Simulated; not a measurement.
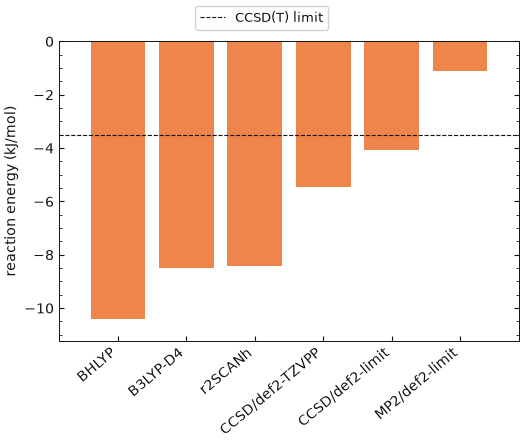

Electronic reaction energy of BH₂S₂Br (SB(S)Br) + HCl (Cl) → BH₂S₂Cl (SB(S)Cl) + HBr (Br) (SMILES in brackets) at several levels (functionals in def2-TZVPP unless a basis is named), isolated molecules at PBE0-D4 triple-zeta geometries, minima by their frequencies, no zero-point or thermal terms. The line is frozen-core CCSD(T) at the basis limit (MP2 extrapolated from triple and quadruple zeta, plus CCSD(T) less MP2 in a smaller set). No dispersion term is added to BHLYP and r2SCANh. The distance of CCSD/def2-TZVPP to the limit includes basis error.

Q: What range do the values span, the line included?

A: From −10.4 kJ/mol (BHLYP) to −1.1 kJ/mol (MP2/def2-limit).

Q: What do zero-point energy and temperature add?

A: Zero-point change −0.6 kJ/mol; at 298.15 K and 1 bar the CCSD(T) limit plus thermal terms gives an enthalpy of reaction of −4.6 and a free energy of −4.7 kJ/mol (harmonic PBE0-D4 modes, ideal gas).

Note: no scalar relativity up to krypton; outer-core shells are correlated without core-valence functions, which makes the correlated values less sure.
